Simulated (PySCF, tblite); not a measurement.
# C5H7CdN2+, a cluster of ions: infrared bands, interaction energy, NMR shifts and core binding energies, part 3 of 4

tblite 0.8.0 and PySCF 2.14.0. Atoms count from 0, parts from 1.

## (7) X-ray photoelectron lines: SCAN, X2C

Job settings and geometry (Å):

```
{"job": {"kind": "xps", "holes": 4}, "charge": 1, "multiplicity": 1, "parts": [{"atoms": "0-13", "charge": -1, "multiplicity": 1}, {"atoms": "14-14", "charge": 2, "multiplicity": 1}]}
C     -2.084473     0.559646    -0.296148
C     -1.124569    -0.607469    -0.085642
C      0.270298    -0.175452     0.222284
C      1.477173    -0.516558    -0.435319
C      2.507795     0.165222     0.231465
N      1.997793     0.791607     1.278540
N      0.583137     0.575843     1.269809
H     -1.747292     1.217207    -1.111729
H     -2.193738     1.162164     0.618728
H     -3.084304     0.188111    -0.560266
H     -1.481285    -1.243011     0.741608
H     -1.096282    -1.245508    -0.980137
H      1.594222    -1.287384    -1.197099
H      3.580469     0.155893     0.037220
Cd     0.980934     2.606110     1.957970
```

Method: delta-SCF UKS SCAN, pcX-2 on the ionised atom, pcseg-1 elsewhere, spin-free X2C.

The program printed:

```text
ground state, core basis on atom 2 (C), 220 functions
  cycle   1  E = -5897.50079255  |g| = 7.28e-01
  cycle   2  E = -5896.32958008  |g| = 1.93e+00
  cycle   3  E = -5897.61750351  |g| = 3.89e-01
  cycle   4  E = -5897.61658322  |g| = 3.58e-01
  cycle   5  E = -5897.66250350  |g| = 7.59e-02
  cycle   6  E = -5897.66331827  |g| = 5.50e-02
  cycle   7  E = -5897.66390755  |g| = 2.46e-02
  cycle   8  E = -5897.66407856  |g| = 3.96e-03
  cycle   9  E = -5897.66407689  |g| = 3.72e-03
  cycle  10  E = -5897.66408491  |g| = 1.38e-03
  cycle  11  E = -5897.66408584  |g| = 6.57e-04
  cycle  12  E = -5897.66407935  |g| = 1.25e-04
  E(ground) = -5897.95515779 Eh
hole in C 1s of atom 2
  cycle   1  E = -5886.21316221  |g| = 1.53e+00
  cycle   2  E = -5884.52529228  |g| = 2.43e+00
  cycle   3  E = -5886.52346640  |g| = 7.75e-01
  cycle   4  E = -5886.53990267  |g| = 7.34e-01
  cycle   5  E = -5886.80067866  |g| = 1.57e-01
  cycle   6  E = -5886.80826283  |g| = 8.55e-02
  cycle   7  E = -5886.81099636  |g| = 4.01e-02
  cycle   8  E = -5886.81183166  |g| = 1.70e-02
  cycle   9  E = -5886.81200504  |g| = 7.22e-03
  cycle  10  E = -5886.81205618  |g| = 4.89e-03
  cycle  11  E = -5886.81210848  |g| = 3.65e-03
  cycle  12  E = -5886.81214747  |g| = 2.21e-03
  cycle  13  E = -5886.81216905  |g| = 9.21e-04
  cycle  14  E = -5886.81217023  |g| = 5.47e-04
  cycle  15  E = -5886.81216955  |g| = 3.57e-04
  E(ion) = -5887.10168164 Eh   <S^2> = 0.8070   hole on atom = 1.000   binding energy = 295.338 eV
ground state, core basis on atom 4 (C), 220 functions
  cycle   1  E = -5897.66310519  |g| = 5.91e-02
  cycle   2  E = -5897.66018622  |g| = 8.82e-02
  cycle   3  E = -5897.65886740  |g| = 1.03e-01
  cycle   4  E = -5897.66308468  |g| = 2.56e-02
  cycle   5  E = -5897.66324872  |g| = 5.71e-03
  cycle   6  E = -5897.66325380  |g| = 2.79e-03
  cycle   7  E = -5897.66325521  |g| = 8.25e-04
  cycle   8  E = -5897.66325640  |g| = 2.94e-04
  E(ground) = -5897.95433659 Eh
hole in C 1s of atom 4
  cycle   1  E = -5886.21763921  |g| = 1.52e+00
  cycle   2  E = -5883.68473431  |g| = 2.48e+00
  cycle   3  E = -5886.28840262  |g| = 9.09e-01
  cycle   4  E = -5886.63996154  |g| = 6.19e-01
  cycle   5  E = -5886.78215399  |g| = 2.37e-01
  cycle   6  E = -5886.79465421  |g| = 1.80e-01
  cycle   7  E = -5886.81066407  |g| = 5.36e-02
  cycle   8  E = -5886.81189722  |g| = 2.87e-02
  cycle   9  E = -5886.81230113  |g| = 1.20e-02
  cycle  10  E = -5886.81240037  |g| = 5.48e-03
  cycle  11  E = -5886.81246754  |g| = 3.95e-03
  cycle  12  E = -5886.81251427  |g| = 3.03e-03
  cycle  13  E = -5886.81254854  |g| = 1.69e-03
  cycle  14  E = -5886.81255534  |g| = 9.75e-04
  cycle  15  E = -5886.81255979  |g| = 6.09e-04
  cycle  16  E = -5886.81255773  |g| = 4.09e-04
  E(ion) = -5887.10199916 Eh   <S^2> = 0.8078   hole on atom = 1.000   binding energy = 295.307 eV
ground state, core basis on atom 5 (N), 220 functions
  cycle   1  E = -5897.67568910  |g| = 7.61e-02
  cycle   2  E = -5897.67503286  |g| = 4.99e-02
  cycle   3  E = -5897.67100461  |g| = 1.10e-01
  cycle   4  E = -5897.67528268  |g| = 4.10e-02
  cycle   5  E = -5897.67582289  |g| = 1.03e-02
  cycle   6  E = -5897.67584763  |g| = 2.30e-03
  cycle   7  E = -5897.67585182  |g| = 7.57e-04
  cycle   8  E = -5897.67585407  |g| = 4.17e-04
  E(ground) = -5897.96484264 Eh
hole in N 1s of atom 5
  cycle   1  E = -5881.87059193  |g| = 1.88e+00
  cycle   2  E = -5876.93437200  |g| = 3.40e+00
  cycle   3  E = -5881.86790467  |g| = 1.15e+00
  cycle   4  E = -5882.14955694  |g| = 9.32e-01
  cycle   5  E = -5882.50302400  |g| = 4.44e-01
  cycle   6  E = -5882.61375163  |g| = 1.38e-01
  cycle   7  E = -5882.62088578  |g| = 7.03e-02
  cycle   8  E = -5882.62281127  |g| = 3.81e-02
  cycle   9  E = -5882.62341205  |g| = 1.44e-02
  cycle  10  E = -5882.62354970  |g| = 5.87e-03
  cycle  11  E = -5882.62358681  |g| = 2.41e-03
  cycle  12  E = -5882.62360105  |g| = 1.76e-03
  cycle  13  E = -5882.62360919  |g| = 1.28e-03
  cycle  14  E = -5882.62361564  |g| = 1.00e-03
  cycle  15  E = -5882.62362135  |g| = 7.84e-04
  cycle  16  E = -5882.62362413  |g| = 5.83e-04
  cycle  17  E = -5882.62362340  |g| = 3.09e-04
  E(ion) = -5882.91192359 Eh   <S^2> = 0.7955   hole on atom = 1.000   binding energy = 409.611 eV
ground state, core basis on atom 6 (N), 220 functions
  cycle   1  E = -5897.67596546  |g| = 7.36e-02
  cycle   2  E = -5897.67571086  |g| = 2.93e-02
  cycle   3  E = -5897.66817702  |g| = 1.38e-01
  cycle   4  E = -5897.67598971  |g| = 1.44e-02
  cycle   5  E = -5897.67601746  |g| = 6.20e-03
  cycle   6  E = -5897.67603083  |g| = 1.53e-03
  cycle   7  E = -5897.67603138  |g| = 4.37e-04
  E(ground) = -5897.96507891 Eh
hole in N 1s of atom 6
  cycle   1  E = -5881.87694688  |g| = 1.88e+00
  cycle   2  E = -5880.13950617  |g| = 2.67e+00
  cycle   3  E = -5882.40202883  |g| = 6.82e-01
  cycle   4  E = -5881.97108933  |g| = 8.54e-01
  cycle   5  E = -5882.52224222  |g| = 4.21e-01
  cycle   6  E = -5882.61511931  |g| = 1.32e-01
  cycle   7  E = -5882.62162981  |g| = 1.18e-01
  cycle   8  E = -5882.62791148  |g| = 3.59e-02
  cycle   9  E = -5882.62843257  |g| = 1.14e-02
  cycle  10  E = -5882.62854992  |g| = 3.78e-03
  cycle  11  E = -5882.62856344  |g| = 1.84e-03
  cycle  12  E = -5882.62856769  |g| = 1.16e-03
  cycle  13  E = -5882.62857412  |g| = 8.08e-04
  cycle  14  E = -5882.62857511  |g| = 6.62e-04
  cycle  15  E = -5882.62857894  |g| = 6.52e-04
  cycle  16  E = -5882.62857848  |g| = 6.52e-04
  cycle  17  E = -5882.62857737  |g| = 6.55e-04
  cycle  18  E = -5882.62857793  |g| = 6.50e-04
  cycle  19  E = -5882.62856856  |g| = 6.83e-04
  cycle  20  E = -5882.62855074  |g| = 1.54e-03
  cycle  21  E = -5882.62855394  |g| = 1.13e-03
  cycle  22  E = -5882.62855401  |g| = 1.02e-03
  cycle  23  E = -5882.62855497  |g| = 9.44e-04
  cycle  24  E = -5882.62855155  |g| = 1.18e-03
  cycle  25  E = -5882.62854535  |g| = 1.47e-03
  cycle  26  E = -5882.62854977  |g| = 1.13e-03
  cycle  27  E = -5882.62854452  |g| = 1.30e-03
  cycle  28  E = -5882.62836519  |g| = 1.20e-02
  cycle  29  E = -5882.62855553  |g| = 5.93e-04
  cycle  30  E = -5882.62854399  |g| = 7.14e-04
  cycle  31  E = -5882.62854278  |g| = 8.48e-04
  cycle  32  E = -5882.62853228  |g| = 2.12e-03
  cycle  33  E = -5882.62852855  |g| = 1.88e-03
  cycle  34  E = -5882.62853758  |g| = 1.14e-03
  cycle  35  E = -5882.62854121  |g| = 8.83e-04
  cycle  36  E = -5882.62854566  |g| = 5.89e-04
  cycle  37  E = -5882.62854294  |g| = 5.32e-04
  cycle  38  E = -5882.62853620  |g| = 5.39e-04
  cycle  39  E = -5882.62853160  |g| = 4.32e-04
  E(ion) = -5882.91661092 Eh   <S^2> = 0.7965   hole on atom = 1.000   binding energy = 409.490 eV

== part 1 alone, relaxed ==
ground state, core basis on atom 2 (C), 164 functions
  cycle   1  E = -304.07448338  |g| = 6.09e-01
  cycle   2  E = -303.99456458  |g| = 8.30e-01
  cycle   3  E = -304.18408537  |g| = 1.79e-01
  cycle   4  E = -304.19004551  |g| = 9.19e-02
  cycle   5  E = -304.19214689  |g| = 1.88e-02
  cycle   6  E = -304.19219677  |g| = 1.17e-02
  cycle   7  E = -304.19222881  |g| = 3.44e-03
  cycle   8  E = -304.19223085  |g| = 1.16e-03
  cycle   9  E = -304.19222966  |g| = 4.37e-04
  E(ground) = -304.20997376 Eh
hole in C 1s of atom 2
  cycle   1  E = -293.14084004  |g| = 1.53e+00
  cycle   2  E = -291.62134963  |g| = 2.36e+00
  cycle   3  E = -293.48810740  |g| = 7.04e-01
  cycle   4  E = -293.58064447  |g| = 5.45e-01
  cycle   5  E = -293.71984917  |g| = 1.25e-01
  cycle   6  E = -293.72313043  |g| = 7.66e-02
  cycle   7  E = -293.72577255  |g| = 2.74e-02
  cycle   8  E = -293.72615763  |g| = 8.66e-03
  cycle   9  E = -293.72619827  |g| = 3.07e-03
  cycle  10  E = -293.72620228  |g| = 1.89e-03
  cycle  11  E = -293.72620648  |g| = 7.02e-04
  cycle  12  E = -293.72620715  |g| = 4.28e-04
  E(ion) = -293.74262876 Eh   <S^2> = 0.7765   hole on atom = 1.000   binding energy = 284.831 eV
ground state, core basis on atom 4 (C), 164 functions
  cycle   1  E = -304.19174570  |g| = 5.73e-02
  cycle   2  E = -304.19165607  |g| = 2.40e-02
  cycle   3  E = -304.19147038  |g| = 3.53e-02
  cycle   4  E = -304.19179510  |g| = 5.94e-03
  cycle   5  E = -304.19180379  |g| = 1.01e-03
  cycle   6  E = -304.19180366  |g| = 3.07e-04
  E(ground) = -304.20912749 Eh
hole in C 1s of atom 4
  cycle   1  E = -293.14555431  |g| = 1.52e+00
  cycle   2  E = -291.87020293  |g| = 2.21e+00
  cycle   3  E = -293.48957188  |g| = 7.06e-01
  cycle   4  E = -293.59221428  |g| = 5.27e-01
  cycle   5  E = -293.72327605  |g| = 1.12e-01
  cycle   6  E = -293.72518950  |g| = 7.87e-02
  cycle   7  E = -293.72800524  |g| = 2.72e-02
  cycle   8  E = -293.72838995  |g| = 7.87e-03
  cycle   9  E = -293.72842070  |g| = 3.16e-03
  cycle  10  E = -293.72842654  |g| = 1.58e-03
  cycle  11  E = -293.72842889  |g| = 5.32e-04
  cycle  12  E = -293.72842883  |g| = 2.57e-04
  E(ion) = -293.74397194 Eh   <S^2> = 0.7744   hole on atom = 1.000   binding energy = 284.771 eV
ground state, core basis on atom 5 (N), 164 functions
  cycle   1  E = -304.20331635  |g| = 7.65e-02
  cycle   2  E = -304.20304821  |g| = 4.33e-02
  cycle   3  E = -304.20297872  |g| = 4.68e-02
  cycle   4  E = -304.20345873  |g| = 1.02e-02
  cycle   5  E = -304.20348493  |g| = 1.69e-03
  cycle   6  E = -304.20348444  |g| = 5.06e-04
  cycle   7  E = -304.20348545  |g| = 9.03e-05
  E(ground) = -304.21963965 Eh
hole in N 1s of atom 5
  cycle   1  E = -288.83485216  |g| = 1.87e+00
  cycle   2  E = -287.43222290  |g| = 2.49e+00
  cycle   3  E = -289.27685106  |g| = 7.70e-01
  cycle   4  E = -289.37785658  |g| = 5.81e-01
  cycle   5  E = -289.55353808  |g| = 1.47e-01
  cycle   6  E = -289.55883141  |g| = 8.57e-02
  cycle   7  E = -289.56219662  |g| = 2.92e-02
  cycle   8  E = -289.56263085  |g| = 7.49e-03
  cycle   9  E = -289.56266767  |g| = 2.62e-03
  cycle  10  E = -289.56267922  |g| = 1.69e-03
  cycle  11  E = -289.56268357  |g| = 1.10e-03
  cycle  12  E = -289.56268681  |g| = 6.56e-04
  cycle  13  E = -289.56268826  |g| = 5.03e-04
  cycle  14  E = -289.56268941  |g| = 2.45e-04
  E(ion) = -289.57791480 Eh   <S^2> = 0.7787   hole on atom = 1.000   binding energy = 398.422 eV
ground state, core basis on atom 6 (N), 164 functions
  cycle   1  E = -304.20318484  |g| = 7.61e-02
  cycle   2  E = -304.20286895  |g| = 4.57e-02
  cycle   3  E = -304.20260627  |g| = 5.65e-02
  cycle   4  E = -304.20330733  |g| = 1.00e-02
  cycle   5  E = -304.20333161  |g| = 1.46e-03
  cycle   6  E = -304.20333149  |g| = 6.98e-04
  cycle   7  E = -304.20333220  |g| = 2.06e-04
  E(ground) = -304.21928511 Eh
hole in N 1s of atom 6
  cycle   1  E = -288.83471929  |g| = 1.87e+00
  cycle   2  E = -287.43979580  |g| = 2.49e+00
  cycle   3  E = -289.29923677  |g| = 7.41e-01
  cycle   4  E = -289.39212285  |g| = 5.55e-01
  cycle   5  E = -289.55411784  |g| = 1.48e-01
  cycle   6  E = -289.56023790  |g| = 7.87e-02
  cycle   7  E = -289.56290718  |g| = 3.17e-02
  cycle   8  E = -289.56340897  |g| = 7.35e-03
  cycle   9  E = -289.56344386  |g| = 2.43e-03
  cycle  10  E = -289.56345390  |g| = 1.48e-03
  cycle  11  E = -289.56345691  |g| = 9.98e-04
  cycle  12  E = -289.56345893  |g| = 5.70e-04
  cycle  13  E = -289.56346039  |g| = 4.01e-04
  E(ion) = -289.57884990 Eh   <S^2> = 0.7767   hole on atom = 1.000   binding energy = 398.387 eV
```

Wall time 2.5 min (1 thread of Intel Xeon 6975P-C, shared host); peak memory 0.59 GiB.

Atoms past Kr, which the light-atom basis doesn't hold, take an all-electron relativistic set.

The holes in one table. −ε is the ground-state orbital energy:

```csv
hole,stands for,environment,ΔSCF (eV),−ε (eV),⟨S²⟩
C1s on C2,C2,"carbon bonded to 2 C, N",295.34,279.2,0.807
C1s on C4,C4,"carbon bonded to C, N, H",295.31,279.1,0.808
N1s on N5,N5,"nitrogen bonded to C, Cd, N",409.61,391.9,0.795
N1s on N6,N6,"nitrogen bonded to C, Cd, N",409.49,391.7,0.797
```

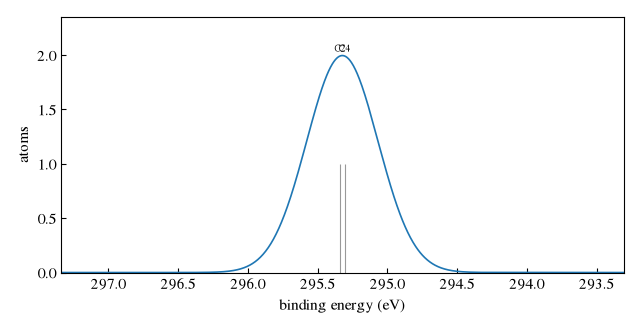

The C1s photoelectron lines, weighted by the number of atoms. Only 2 of the 5 C atoms are covered by sound results. Lines are broadened to a width of 0.60 eV (Gaussian).

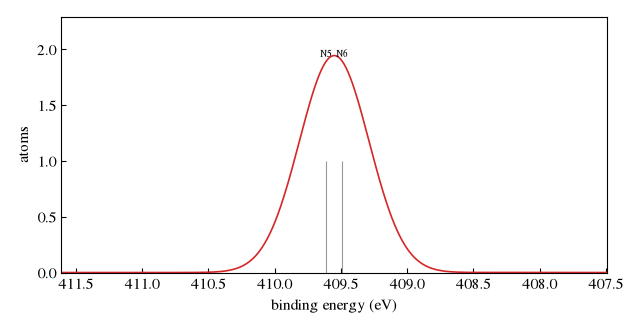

The N1s photoelectron lines, weighted by the number of atoms. Lines are broadened to a width of 0.60 eV (Gaussian).

What binding changes (parts relaxed alone, same level, their own basis):

```csv
hole,alone (eV),in the cluster,change (eV)
C1s on C2,284.83,295.34,+10.51
C1s on C4,284.77,295.31,+10.54
N1s on N5,398.42,409.61,+11.19
N1s on N6,398.39,409.49,+11.10
```

## (8) Counterpoise and decomposition: TPSSh-D3(BJ)/def2-SVPD

The job, as its differences from that of step 7:

```diff
@@ -1,2 +1,2 @@
-{"job": {"kind": "xps", "holes": 4}, "charge": 1, "multiplicity": 1, "parts": [{"atoms": "0-13", "charge": -1, "multiplicity": 1}, {"atoms": "14-14", "charge": 2, "multiplicity": 1}]}
+{"job": {"kind": "inter", "xc": "TPSSh", "basis": "def2-SVPD", "disp": "d3bj"}, "charge": 1, "multiplicity": 1, "parts": [{"atoms": "0-13", "charge": -1, "multiplicity": 1}, {"atoms": "14-14", "charge": 2, "multiplicity": 1}]}
 C     -2.084473     0.559646    -0.296148
```

Level: TPSSh-D3(BJ)/def2-SVPD interaction energy, counterpoise and uncorrected, gas phase.

The program printed:

```text
part 1, own basis, geometry of the cluster
coarse grid: 53448 points
cycle   1  E = -303.9613737064  dE =  7.305e-01  |g| = 5.409e-01  |ddm| = 6.163e+00
cycle   2  E = -303.8555536596  dE =  1.058e-01  |g| = 8.438e-01  |ddm| = 1.239e+01
cycle   3  E = -304.0526003286  dE = -1.970e-01  |g| = 1.943e-01  |ddm| = 9.861e+00
cycle   4  E = -304.0599690901  dE = -7.369e-03  |g| = 8.652e-02  |ddm| = 5.779e-01
cycle   5  E = -304.0617839858  dE = -1.815e-03  |g| = 1.814e-02  |ddm| = 2.743e-01
cycle   6  E = -304.0618546293  dE = -7.064e-05  |g| = 6.421e-03  |ddm| = 5.358e-02
cycle   7  E = -304.0618647804  dE = -1.015e-05  |g| = 9.767e-04  |ddm| = 1.757e-02
cycle   8  E = -304.0618649765  dE = -1.960e-07  |g| = 4.149e-04  |ddm| = 2.702e-03
final grid: 115632 points
cycle   9  E = -304.0620025048  dE = -4.104e-08  |g| = 7.735e-04  |ddm| = 1.861e-02
cycle  10  E = -304.0620020858  dE =  4.189e-07  |g| = 1.453e-03  |ddm| = 4.546e-03
cycle  11  E = -304.0620026557  dE = -5.698e-07  |g| = 2.352e-04  |ddm| = 3.609e-03
cycle  12  E = -304.0620026682  dE = -1.255e-08  |g| = 2.997e-05  |ddm| = 8.516e-04
cycle  13  E = -304.0620026684  dE = -1.871e-10  |g| = 7.871e-06  |ddm| = 9.210e-05
converged SCF energy = -304.0620026684

part 2, own basis, geometry of the cluster
coarse grid: 8208 points
cycle   1  E = -166.3910678459  dE = -1.274e+01  |g| = 1.256e+00  |ddm| = 3.286e+00
cycle   2  E = -166.4662053767  dE = -7.514e-02  |g| = 1.248e+00  |ddm| = 2.183e+00
cycle   3  E = -166.7234286610  dE = -2.572e-01  |g| = 8.386e-03  |ddm| = 9.266e-01
cycle   4  E = -166.7234440138  dE = -1.535e-05  |g| = 2.077e-03  |ddm| = 1.029e-02
cycle   5  E = -166.7234446950  dE = -6.812e-07  |g| = 1.444e-05  |ddm| = 1.869e-03
final grid: 14408 points
cycle   6  E = -166.7234429846  dE = -2.163e-11  |g| = 1.233e-05  |ddm| = 2.419e-05
converged SCF energy = -166.7234429846

part 1, own basis, relaxed alone
coarse grid: 53448 points
cycle   1  E = -303.9721182578  dE =  7.760e-01  |g| = 5.353e-01  |ddm| = 5.887e+00
cycle   2  E = -303.8679979635  dE =  1.041e-01  |g| = 8.314e-01  |ddm| = 1.164e+01
cycle   3  E = -304.0622532932  dE = -1.943e-01  |g| = 1.906e-01  |ddm| = 9.211e+00
cycle   4  E = -304.0692863852  dE = -7.033e-03  |g| = 8.596e-02  |ddm| = 5.976e-01
cycle   5  E = -304.0710718111  dE = -1.785e-03  |g| = 1.906e-02  |ddm| = 2.812e-01
cycle   6  E = -304.0711469114  dE = -7.510e-05  |g| = 7.475e-03  |ddm| = 5.443e-02
cycle   7  E = -304.0711595442  dE = -1.263e-05  |g| = 2.404e-03  |ddm| = 1.949e-02
cycle   8  E = -304.0711609828  dE = -1.439e-06  |g| = 4.955e-04  |ddm| = 1.034e-02
final grid: 115632 points
cycle   9  E = -304.0712562919  dE =  5.962e-08  |g| = 1.055e-03  |ddm| = 2.041e-02
cycle  10  E = -304.0712552887  dE =  1.003e-06  |g| = 2.339e-03  |ddm| = 1.142e-02
cycle  11  E = -304.0712565446  dE = -1.256e-06  |g| = 1.504e-04  |ddm| = 8.433e-03
cycle  12  E = -304.0712565504  dE = -5.776e-09  |g| = 1.773e-05  |ddm| = 4.571e-04
cycle  13  E = -304.0712565504  dE = -4.366e-11  |g| = 1.268e-05  |ddm| = 6.541e-05
converged SCF energy = -304.0712565504

part 2, own basis, relaxed alone: E = -166.7234429846 (as before)

cluster
final grid: 130032 points
cycle   1  E = -470.3823885989  dE =  7.746e-01  |g| = 1.470e+00  |ddm| = 6.395e+00
cycle   2  E = -418.6108386239  dE =  5.177e+01  |g| = 9.368e+00  |ddm| = 7.469e+01
cycle   3  E = -470.5122736225  dE = -5.190e+01  |g| = 1.823e+00  |ddm| = 7.340e+01
cycle   4  E = -471.2208947119  dE = -7.086e-01  |g| = 7.308e-01  |ddm| = 3.411e+00
cycle   5  E = -471.3493372171  dE = -1.284e-01  |g| = 4.300e-01  |ddm| = 1.594e+00
cycle   6  E = -471.3893206962  dE = -3.998e-02  |g| = 2.154e-01  |ddm| = 8.594e-01
cycle   7  E = -471.3941486234  dE = -4.828e-03  |g| = 1.870e-01  |ddm| = 9.625e-01
cycle   8  E = -471.4079778337  dE = -1.383e-02  |g| = 2.628e-02  |ddm| = 3.883e-01
cycle   9  E = -471.4081930192  dE = -2.152e-04  |g| = 1.138e-02  |ddm| = 5.580e-02
cycle  10  E = -471.4082341341  dE = -4.111e-05  |g| = 3.831e-03  |ddm| = 2.229e-02
cycle  11  E = -471.4082364452  dE = -2.311e-06  |g| = 2.006e-03  |ddm| = 7.839e-03
cycle  12  E = -471.4082374211  dE = -9.759e-07  |g| = 5.040e-04  |ddm| = 3.041e-03
cycle  13  E = -471.4082375175  dE = -9.645e-08  |g| = 1.536e-04  |ddm| = 9.974e-04
cycle  14  E = -471.4082375244  dE = -6.870e-09  |g| = 9.018e-05  |ddm| = 5.181e-04
cycle  15  E = -471.4082375269  dE = -2.439e-09  |g| = 7.702e-06  |ddm| = 1.672e-04
cycle  16  E = -471.4082375269  dE = -1.330e-11  |g| = 1.984e-06  |ddm| = 1.912e-05
converged SCF energy = -471.4082375269

part 1 in the basis of the cluster
final grid: 130032 points
cycle   1  E = -304.0651483919  dE = -3.148e-03  |g| = 8.485e-03  |ddm| = 3.066e+00
cycle   2  E = -304.0651246218  dE =  2.377e-05  |g| = 1.455e-02  |ddm| = 1.476e-01
cycle   3  E = -304.0651741802  dE = -4.956e-05  |g| = 3.540e-03  |ddm| = 5.297e-02
cycle   4  E = -304.0651770780  dE = -2.898e-06  |g| = 1.209e-03  |ddm| = 1.047e-02
cycle   5  E = -304.0651774790  dE = -4.010e-07  |g| = 2.563e-04  |ddm| = 4.043e-03
cycle   6  E = -304.0651774928  dE = -1.382e-08  |g| = 9.016e-05  |ddm| = 1.115e-03
cycle   7  E = -304.0651774949  dE = -2.083e-09  |g| = 1.763e-05  |ddm| = 2.290e-04
cycle   8  E = -304.0651774949  dE = -3.843e-11  |g| = 1.286e-05  |ddm| = 6.970e-05
converged SCF energy = -304.0651774949

part 2 in the basis of the cluster
final grid: 130032 points
cycle   1  E = -166.7236952451  dE = -2.563e-04  |g| = 3.407e-03  |ddm| = 3.770e-01
cycle   2  E = -166.7236960965  dE = -8.514e-07  |g| = 2.423e-03  |ddm| = 1.130e-02
cycle   3  E = -166.7236969593  dE = -8.628e-07  |g| = 1.244e-04  |ddm| = 3.950e-03
cycle   4  E = -166.7236969617  dE = -2.373e-09  |g| = 4.526e-05  |ddm| = 2.437e-04
cycle   5  E = -166.7236969619  dE = -2.547e-10  |g| = 1.273e-06  |ddm| = 6.356e-05
converged SCF energy = -166.7236969619

Interaction energy (kcal/mol)
  counterpoise     -391.537
  uncorrected      -393.693
  dispersion part    -2.881
  deformation         5.813
  binding          -385.724

Decomposition of the uncorrected value (kcal/mol)
  electrostatic    -310.944
  Pauli              77.779
  orbital          -157.646
  dispersion         -2.881

Charge of each part in the cluster: -0.371 1.371
```

Wall time 1.8 min (1 thread of Intel Xeon 6975P-C, shared host); peak memory 0.76 GiB.

In short: -391.5 kcal/mol with counterpoise, basis-set superposition error 2.16.

## (9) Side by side

Energies in kcal/mol, with wall time:

```csv
run,counterpoise,BSSE,electrostatic,Pauli,orbital,dispersion,time
PBE0-D3(BJ)/def2-SVPD,-387.7,2.21,-311.8,76.69,-152.7,-2.13,65 s
TPSSh-D3(BJ)/def2-SVPD,-391.5,2.16,-310.9,77.78,-157.6,-2.88,1.8 min
```

(Continued in part 4 of 4.)
